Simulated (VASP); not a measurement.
# Ga2GeSe2: geometry relaxation (part 1 of 5)

System: Ga2GeSe2 (10 atoms in the cell).
Method: Kohn-Sham DFT of a periodic cell, PBE, VASP PAW PBE potentials, recommended, no spin polarisation (VASP 6.6.1).

The structure was built on a prototype by a generator; it need not be a known phase.

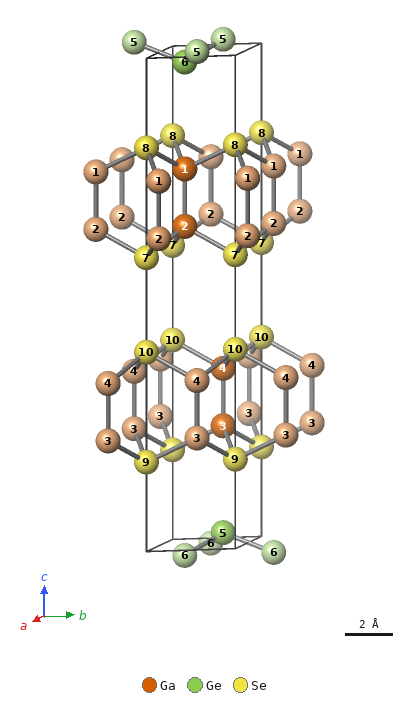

Fig. 1: The input geometry (ball-and-stick view of the cell of the calculation, seen slightly off an axis; neighbours outside the cell are drawn fainter; atoms are numbered from 1 in the order of the input). An atom can appear more than once, as a periodic image. Near neighbours in the periodic cell (some may lie outside the picture): Ga has 1 Ga at 2.48 Å and 3 Se at 2.53 Å; Ge has 3 Ge at 2.38 Å; Se has 3 Ga at 2.53 Å.

INCAR:
```
PREC     = Accurate       # precision mode
ENCUT    = 520            # plane-wave cutoff, eV
EDIFF    = 1E-6           # SCF threshold, eV
ISMEAR   = 0              # smearing method
SIGMA    = 0.1            # smearing width, eV
LREAL    = False          # projectors in reciprocal space
LASPH    = True           # aspherical terms in the spheres
NELM     = 120            # most SCF steps
ALGO     = Normal         # electronic algorithm
ISIF     = 3              # what is computed and relaxed
LWAVE    = False          # write WAVECAR
LCHARG   = False          # write CHGCAR
GGA      = PE             # functional
IBRION   = 2              # ionic algorithm
NSW      = 90             # ionic steps
EDIFFG   = -0.01          # ionic threshold
KPAR     = 4
```

KPOINTS:
```
regular mesh
0
Gamma
  10 10 2
```

POSCAR:
```
Ga2GeSe2
1.0
    3.9103640300      0.0000000000      0.0000000000
   -1.9551820200      3.3864745900      0.0000000000
    0.0000000000      0.0000000000     21.3160000000
Ga Ge Se
4 2 4
Direct
    0.6666666700      0.3333333300      0.7653405900
    0.6666666700      0.3333333300      0.6489960600
    0.3333333300      0.6666666700      0.2346594100
    0.3333333300      0.6666666700      0.3510039400
    0.3333333300      0.6666666700      0.0179677200
    0.6666666700      0.3333333300      0.9820322800
    0.0000000000      0.0000000000      0.5957496700
    0.0000000000      0.0000000000      0.8185869800
    0.0000000000      0.0000000000      0.1814130200
    0.0000000000      0.0000000000      0.4042503300
```

Launch command:
```bash
cat potpaw_PBE.64/Ga_d/POTCAR potpaw_PBE.64/Ge_d/POTCAR potpaw_PBE.64/Se/POTCAR > POTCAR
mpirun -np 4 vasp_std > vasp.out
```

OSZICAR:
```
N       E                     dE             d eps       ncg     rms          rms(c)
DAV:   1     0.117024867033E+04    0.11702E+04   -0.47313E+04  4160   0.283E+03
DAV:   2     0.226118696346E+03   -0.94413E+03   -0.91154E+03  3560   0.888E+02
DAV:   3    -0.153979901290E+02   -0.24152E+03   -0.23424E+03  4116   0.237E+02
DAV:   4    -0.380180734069E+02   -0.22620E+02   -0.22376E+02  4112   0.774E+01
DAV:   5    -0.390206484071E+02   -0.10026E+01   -0.99891E+00  4360   0.169E+01    0.760E+00
DAV:   6    -0.384400445906E+02    0.58060E+00   -0.11066E+00  4842   0.115E+01    0.456E+00
DAV:   7    -0.383150653888E+02    0.12498E+00   -0.92417E-01  4402   0.538E+00    0.764E-01
DAV:   8    -0.383195754761E+02   -0.45101E-02   -0.16573E-01  4264   0.478E+00    0.379E-01
DAV:   9    -0.383217321119E+02   -0.21566E-02   -0.22211E-02  4308   0.219E+00    0.136E-01
DAV:  10    -0.383223458944E+02   -0.61378E-03   -0.69807E-03  4334   0.103E+00    0.837E-02
DAV:  11    -0.383226962194E+02   -0.35032E-03   -0.25476E-03  4164   0.643E-01    0.438E-02
DAV:  12    -0.383228234554E+02   -0.12724E-03   -0.86753E-04  3838   0.445E-01    0.194E-02
DAV:  13    -0.383228479642E+02   -0.24509E-04   -0.30993E-04  3982   0.224E-01    0.117E-02
DAV:  14    -0.383228646844E+02   -0.16720E-04   -0.15409E-04  3654   0.134E-01    0.596E-03
DAV:  15    -0.383228676970E+02   -0.30126E-05   -0.46892E-05  4018   0.938E-02    0.227E-03
DAV:  16    -0.383228706596E+02   -0.29626E-05   -0.27706E-05  4250   0.311E-02    0.212E-03
DAV:  17    -0.383228706670E+02   -0.73815E-08   -0.35249E-07  2198   0.105E-02
   1 F= -.38322871E+02 E0= -.38322347E+02  d E =-.383229E+02
       N       E                     dE             d eps       ncg     rms          rms(c)
DAV:   1    -0.384310698286E+02   -0.10820E+00   -0.18948E+00  4864   0.126E+01    0.201E+00
DAV:   2    -0.383562284658E+02    0.74841E-01   -0.25698E-01  4600   0.574E+00    0.982E-01
DAV:   3    -0.383304601841E+02    0.25768E-01   -0.46410E-02  4824   0.178E+00    0.270E-01
DAV:   4    -0.383289054965E+02    0.15547E-02   -0.11134E-02  3836   0.833E-01    0.109E-01
DAV:   5    -0.383288455422E+02    0.59954E-04   -0.13733E-03  4602   0.668E-01    0.570E-02
DAV:   6    -0.383288300563E+02    0.15486E-04   -0.25422E-04  4290   0.384E-01    0.235E-02
DAV:   7    -0.383288439994E+02   -0.13943E-04   -0.17187E-04  4562   0.868E-02    0.699E-03
DAV:   8    -0.383288445943E+02   -0.59483E-06   -0.10501E-05  3570   0.418E-02    0.374E-03
DAV:   9    -0.383288449842E+02   -0.38995E-06   -0.24456E-06  2776   0.311E-02
   2 F= -.38328845E+02 E0= -.38328355E+02  d E =-.597432E-02
       N       E                     dE             d eps       ncg     rms          rms(c)
DAV:   1    -0.383295777285E+02   -0.73313E-03   -0.12939E-02  4858   0.106E+00    0.164E-01
DAV:   2    -0.383290753552E+02    0.50237E-03   -0.17361E-03  4600   0.457E-01    0.808E-02
DAV:   3    -0.383288951924E+02    0.18016E-03   -0.32835E-04  4824   0.151E-01    0.212E-02
DAV:   4    -0.383288833133E+02    0.11879E-04   -0.79076E-05  3812   0.632E-02    0.878E-03
DAV:   5    -0.383288821116E+02    0.12017E-05   -0.61490E-06  4052   0.227E-02    0.433E-03
DAV:   6    -0.383288814924E+02    0.61925E-06   -0.22793E-06  2358   0.231E-02
   3 F= -.38328881E+02 E0= -.38328388E+02  d E =-.601083E-02
       N       E                     dE             d eps       ncg     rms          rms(c)
DAV:   1    -0.383354576267E+02   -0.65755E-02   -0.36509E-01  4138   0.275E+00    0.434E-01
DAV:   2    -0.383325132274E+02    0.29444E-02   -0.17577E-02  4418   0.118E+00    0.251E-01
DAV:   3    -0.383305689895E+02    0.19442E-02   -0.53328E-03  4262   0.525E-01    0.448E-02
DAV:   4    -0.383306704432E+02   -0.10145E-03   -0.13744E-03  3822   0.323E-01    0.262E-02
DAV:   5    -0.383306665701E+02    0.38731E-05   -0.14921E-04  4652   0.167E-01    0.168E-02
DAV:   6    -0.383306640207E+02    0.25494E-05   -0.34903E-05  4304   0.156E-01    0.615E-03
DAV:   7    -0.383306654272E+02   -0.14066E-05   -0.16590E-05  4426   0.461E-02    0.380E-03
DAV:   8    -0.383306656382E+02   -0.21099E-06   -0.16922E-06  2426   0.160E-02
   4 F= -.38330666E+02 E0= -.38330183E+02  d E =-.178415E-02
       N       E                     dE             d eps       ncg     rms          rms(c)
DAV:   1    -0.383330008306E+02   -0.23354E-02   -0.15082E-01  4144   0.176E+00    0.279E-01
DAV:   2    -0.383317873634E+02    0.12135E-02   -0.72471E-03  4450   0.754E-01    0.161E-01
DAV:   3    -0.383309847411E+02    0.80262E-03   -0.22036E-03  4318   0.326E-01    0.286E-02
DAV:   4    -0.383310263634E+02   -0.41622E-04   -0.56372E-04  3894   0.192E-01    0.169E-02
DAV:   5    -0.383310237387E+02    0.26248E-05   -0.53142E-05  4612   0.985E-02    0.107E-02
DAV:   6    -0.383310224838E+02    0.12549E-05   -0.12388E-05  4066   0.948E-02    0.379E-03
DAV:   7    -0.383310227817E+02   -0.29786E-06   -0.46671E-06  3290   0.291E-02
   5 F= -.38331023E+02 E0= -.38330547E+02  d E =-.214129E-02
       N       E                     dE             d eps       ncg     rms          rms(c)
DAV:   1    -0.383357149611E+02   -0.46925E-02   -0.10752E-01  4224   0.233E+00    0.392E-01
DAV:   2    -0.383328559432E+02    0.28590E-02   -0.12769E-02  4394   0.118E+00    0.202E-01
DAV:   3    -0.383315933015E+02    0.12626E-02   -0.23372E-03  4402   0.383E-01    0.525E-02
DAV:   4    -0.383315555296E+02    0.37772E-04   -0.63541E-04  3830   0.269E-01    0.205E-02
DAV:   5    -0.383315544451E+02    0.10845E-05   -0.10458E-04  4534   0.202E-01    0.887E-03
DAV:   6    -0.383315560137E+02   -0.15686E-05   -0.26664E-05  3746   0.773E-02    0.403E-03
DAV:   7    -0.383315575117E+02   -0.14980E-05   -0.14940E-05  3542   0.294E-02    0.226E-03
DAV:   8    -0.383315575776E+02   -0.65947E-07   -0.21310E-06  2358   0.324E-02
   6 F= -.38331558E+02 E0= -.38331077E+02  d E =-.534796E-03
       N       E                     dE             d eps       ncg     rms          rms(c)
DAV:   1    -0.383506773107E+02   -0.19120E-01   -0.48259E-01  4224   0.496E+00    0.829E-01
DAV:   2    -0.383379273613E+02    0.12750E-01   -0.57207E-02  4392   0.248E+00    0.427E-01
DAV:   3    -0.383322758159E+02    0.56515E-02   -0.10470E-02  4440   0.813E-01    0.110E-01
DAV:   4    -0.383321174173E+02    0.15840E-03   -0.28344E-03  3824   0.573E-01    0.432E-02
DAV:   5    -0.383321171683E+02    0.24893E-06   -0.46713E-04  4582   0.421E-01    0.186E-02
DAV:   6    -0.383321256538E+02   -0.84854E-05   -0.12165E-04  4306   0.163E-01    0.863E-03
DAV:   7    -0.383321324175E+02   -0.67637E-05   -0.65179E-05  4018   0.630E-02    0.499E-03
DAV:   8    -0.383321329903E+02   -0.57277E-06   -0.12368E-05  3090   0.762E-02    0.163E-03
DAV:   9    -0.383321335525E+02   -0.56219E-06   -0.60666E-06  3448   0.162E-02
   7 F= -.38332134E+02 E0= -.38331642E+02  d E =-.111077E-02
       N       E                     dE             d eps       ncg     rms          rms(c)
DAV:   1    -0.383327314461E+02   -0.59846E-03   -0.33756E-02  3944   0.887E-01    0.120E-01
DAV:   2    -0.383326327639E+02    0.98682E-04   -0.23265E-03  4082   0.369E-01    0.596E-02
DAV:   3    -0.383325456024E+02    0.87162E-04   -0.25851E-04  4696   0.149E-01    0.267E-02
DAV:   4    -0.383325322374E+02    0.13365E-04   -0.86274E-05  4258   0.148E-01    0.693E-03
DAV:   5    -0.383325332793E+02   -0.10420E-05   -0.23379E-05  3738   0.836E-02    0.331E-03
DAV:   6    -0.383325340652E+02   -0.78590E-06   -0.10109E-05  3468   0.205E-02    0.179E-03
DAV:   7    -0.383325340395E+02    0.25688E-07   -0.83612E-07  2028   0.183E-02
   8 F= -.38332534E+02 E0= -.38332043E+02  d E =-.400487E-03
       N       E                     dE             d eps       ncg     rms          rms(c)
DAV:   1    -0.383354084479E+02   -0.28744E-02   -0.30507E-01  3948   0.267E+00    0.360E-01
DAV:   2    -0.383345044293E+02    0.90402E-03   -0.20783E-02  4042   0.110E+00    0.179E-01
DAV:   3    -0.383337191988E+02    0.78523E-03   -0.23542E-03  4734   0.422E-01    0.802E-02
DAV:   4    -0.383335987896E+02    0.12041E-03   -0.74641E-04  4200   0.433E-01    0.207E-02
DAV:   5    -0.383336092216E+02   -0.10432E-04   -0.20043E-04  3758   0.245E-01    0.982E-03
DAV:   6    -0.383336166812E+02   -0.74595E-05   -0.85745E-05  4564   0.584E-02    0.542E-03
DAV:   7    -0.383336168800E+02   -0.19877E-06   -0.56496E-06  3102   0.478E-02
   9 F= -.38333617E+02 E0= -.38333128E+02  d E =-.148333E-02
       N       E                     dE             d eps       ncg     rms          rms(c)
DAV:   1    -0.383426273443E+02   -0.90107E-02   -0.12229E+00  3980   0.537E+00    0.718E-01
DAV:   2    -0.383390115838E+02    0.36158E-02   -0.82055E-02  4036   0.219E+00    0.358E-01
DAV:   3    -0.383358617669E+02    0.31498E-02   -0.93492E-03  4706   0.849E-01    0.161E-01
DAV:   4    -0.383353752538E+02    0.48651E-03   -0.29731E-03  4192   0.858E-01    0.418E-02
DAV:   5    -0.383354198678E+02   -0.44614E-04   -0.81081E-04  3750   0.484E-01    0.194E-02
DAV:   6    -0.383354518286E+02   -0.31961E-04   -0.35609E-04  4886   0.115E-01    0.105E-02
DAV:   7    -0.383354529423E+02   -0.11136E-05   -0.19182E-05  4152   0.838E-02    0.387E-03
DAV:   8    -0.383354534272E+02   -0.48497E-06   -0.75113E-06  3446   0.427E-02
  10 F= -.38335453E+02 E0= -.38334968E+02  d E =-.331987E-02
       N       E                     dE             d eps       ncg     rms          rms(c)
DAV:   1    -0.383657117008E+02   -0.30259E-01   -0.49084E+00  3996   0.109E+01    0.143E+00
DAV:   2    -0.383518768510E+02    0.13835E-01   -0.32649E-01  4000   0.437E+00    0.715E-01
DAV:   3    -0.383393203785E+02    0.12556E-01   -0.36917E-02  4514   0.181E+00    0.326E-01
DAV:   4    -0.383372970192E+02    0.20234E-02   -0.12392E-02  4220   0.180E+00    0.860E-02
DAV:   5    -0.383374974791E+02   -0.20046E-03   -0.35228E-03  3848   0.966E-01    0.386E-02
DAV:   6    -0.383376544977E+02   -0.15702E-03   -0.17090E-03  4908   0.236E-01    0.202E-02
DAV:   7    -0.383376598486E+02   -0.53509E-05   -0.63512E-05  4306   0.135E-01    0.764E-03
DAV:   8    -0.383376631547E+02   -0.33062E-05   -0.32530E-05  4204   0.528E-02    0.351E-03
DAV:   9    -0.383376638812E+02   -0.72644E-06   -0.57541E-06  3408   0.165E-02
  11 F= -.38337664E+02 E0= -.38337187E+02  d E =-.553033E-02
       N       E                     dE             d eps       ncg     rms          rms(c)
DAV:   1    -0.384385299157E+02   -0.10087E+00   -0.19750E+01  3956   0.222E+01    0.287E+00
DAV:   2    -0.383924758373E+02    0.46054E-01   -0.13571E+00  3936   0.885E+00    0.142E+00
DAV:   3    -0.383447089316E+02    0.47767E-01   -0.14488E-01  4494   0.378E+00    0.692E-01
DAV:   4    -0.383346638767E+02    0.10045E-01   -0.50939E-02  4232   0.368E+00    0.180E-01
DAV:   5    -0.383355860592E+02   -0.92218E-03   -0.15508E-02  3900   0.186E+00    0.778E-02
DAV:   6    -0.383363692682E+02   -0.78321E-03   -0.83483E-03  4910   0.516E-01    0.422E-02
DAV:   7    -0.383363937237E+02   -0.24455E-04   -0.26784E-04  4714   0.253E-01    0.172E-02
DAV:   8    -0.383364135017E+02   -0.19778E-04   -0.18174E-04  4012   0.717E-02    0.830E-03
DAV:   9    -0.383364156799E+02   -0.21782E-05   -0.13932E-05  3682   0.364E-02    0.324E-03
DAV:  10    -0.383364164460E+02   -0.76603E-06   -0.37173E-06  3324   0.263E-02
  12 F= -.38336416E+02 E0= -.38335959E+02  d E =-.428289E-02
       N       E                     dE             d eps       ncg     rms          rms(c)
DAV:   1    -0.383826762673E+02   -0.46261E-01   -0.79962E+00  3920   0.132E+01    0.185E+00
DAV:   2    -0.383600016284E+02    0.22675E-01   -0.56434E-01  4088   0.568E+00    0.911E-01
DAV:   3    -0.383406281648E+02    0.19373E-01   -0.62497E-02  4514   0.232E+00    0.423E-01
DAV:   4    -0.383374224534E+02    0.32057E-02   -0.21778E-02  4404   0.235E+00    0.111E-01
DAV:   5    -0.383377704152E+02   -0.34796E-03   -0.60289E-03  3850   0.122E+00    0.540E-02
DAV:   6    -0.383380451048E+02   -0.27469E-03   -0.29114E-03  5068   0.319E-01    0.356E-02
DAV:   7    -0.383380531931E+02   -0.80883E-05   -0.17529E-04  4468   0.323E-01    0.111E-02
DAV:   8    -0.383380577528E+02   -0.45596E-05   -0.58933E-05  3942   0.122E-01    0.572E-03
DAV:   9    -0.383380591440E+02   -0.13912E-05   -0.16618E-05  4846   0.308E-02    0.332E-03
DAV:  10    -0.383380598970E+02   -0.75305E-06   -0.52266E-06  3144   0.195E-02
  13 F= -.38338060E+02 E0= -.38337590E+02  d E =-.592634E-02
       N       E                     dE             d eps       ncg     rms          rms(c)
DAV:   1    -0.383417547794E+02   -0.36956E-02   -0.16699E-01  4330   0.277E+00    0.378E-01
DAV:   2    -0.383395516612E+02    0.22031E-02   -0.16461E-02  4464   0.119E+00    0.177E-01
DAV:   3    -0.383386942190E+02    0.85744E-03   -0.23235E-03  4888   0.440E-01    0.555E-02
DAV:   4    -0.383386248188E+02    0.69400E-04   -0.48475E-04  4066   0.348E-01    0.214E-02
DAV:   5    -0.383386228282E+02    0.19906E-05   -0.12358E-04  4330   0.194E-01    0.861E-03
DAV:   6    -0.383386268846E+02   -0.40564E-05   -0.53407E-05  3954   0.759E-02    0.439E-03
DAV:   7    -0.383386279838E+02   -0.10992E-05   -0.13644E-05  2800   0.490E-02    0.220E-03
DAV:   8    -0.383386282552E+02   -0.27139E-06   -0.44003E-06  2560   0.328E-02
  14 F= -.38338628E+02 E0= -.38338157E+02  d E =-.568358E-03
       N       E                     dE             d eps       ncg     rms          rms(c)
DAV:   1    -0.383675524348E+02   -0.28924E-01   -0.15090E+00  4322   0.839E+00    0.113E+00
DAV:   2    -0.383479858013E+02    0.19567E-01   -0.14824E-01  4456   0.354E+00    0.529E-01
DAV:   3    -0.383403291993E+02    0.76566E-02   -0.21215E-02  5072   0.118E+00    0.163E-01
DAV:   4    -0.383396902259E+02    0.63897E-03   -0.36264E-03  4038   0.861E-01    0.618E-02
DAV:   5    -0.383396770348E+02    0.13191E-04   -0.84845E-04  4338   0.527E-01    0.242E-02
DAV:   6    -0.383397020263E+02   -0.24992E-04   -0.30929E-04  4344   0.201E-01    0.129E-02
DAV:   7    -0.383397104170E+02   -0.83907E-05   -0.93585E-05  3962   0.121E-01    0.715E-03
DAV:   8    -0.383397118187E+02   -0.14017E-05   -0.26664E-05  3608   0.957E-02    0.280E-03
DAV:   9    -0.383397136724E+02   -0.18536E-05   -0.19248E-05  3804   0.227E-02    0.223E-03
DAV:  10    -0.383397137159E+02   -0.43527E-07   -0.45900E-07  2042   0.476E-03
  15 F= -.38339714E+02 E0= -.38339236E+02  d E =-.165382E-02
       N       E                     dE             d eps       ncg     rms          rms(c)
DAV:   1    -0.384485913121E+02   -0.10888E+00   -0.60681E+00  4322   0.170E+01    0.223E+00
DAV:   2    -0.383721568281E+02    0.76434E-01   -0.59056E-01  4416   0.698E+00    0.105E+00
DAV:   3    -0.383412892739E+02    0.30868E-01   -0.81462E-02  4824   0.247E+00    0.324E-01
DAV:   4    -0.383389179687E+02    0.23713E-02   -0.16752E-02  4042   0.192E+00    0.125E-01
DAV:   5    -0.383389086434E+02    0.93253E-05   -0.40481E-03  4436   0.107E+00    0.506E-02
DAV:   6    -0.383390753431E+02   -0.16670E-03   -0.18997E-03  4444   0.418E-01    0.265E-02
DAV:   7    -0.383391100971E+02   -0.34754E-04   -0.40155E-04  4052   0.270E-01    0.131E-02
DAV:   8    -0.383391180094E+02   -0.79123E-05   -0.11392E-04  3854   0.186E-01    0.459E-03
DAV:   9    -0.383391267806E+02   -0.87712E-05   -0.87486E-05  4434   0.553E-02    0.253E-03
DAV:  10    -0.383391271864E+02   -0.40579E-06   -0.29444E-06  2596   0.136E-02
  16 F= -.38339127E+02 E0= -.38338634E+02  d E =-.106729E-02
       N       E                     dE             d eps       ncg     rms          rms(c)
DAV:   1    -0.383829815919E+02   -0.43855E-01   -0.22417E+00  4458   0.987E+00    0.139E+00
DAV:   2    -0.383521987819E+02    0.30783E-01   -0.20767E-01  4432   0.428E+00    0.651E-01
DAV:   3    -0.383408319097E+02    0.11367E-01   -0.30991E-02  5016   0.134E+00    0.205E-01
DAV:   4    -0.383398553037E+02    0.97661E-03   -0.52058E-03  4036   0.971E-01    0.751E-02
DAV:   5    -0.383398596138E+02   -0.43101E-05   -0.11726E-03  4440   0.614E-01    0.279E-02
DAV:   6    -0.383398918593E+02   -0.32246E-04   -0.38036E-04  4446   0.247E-01    0.150E-02
DAV:   7    -0.383399045185E+02   -0.12659E-04   -0.12768E-04  3976   0.127E-01    0.860E-03
```

Run time: the PBE cell relaxation behind this (10 atoms in its input) took 29 min (wall time) on 4 MPI ranks of Intel Xeon Platinum 8488C (Sapphire Rapids). The host was shared with other jobs, which can slow a run.
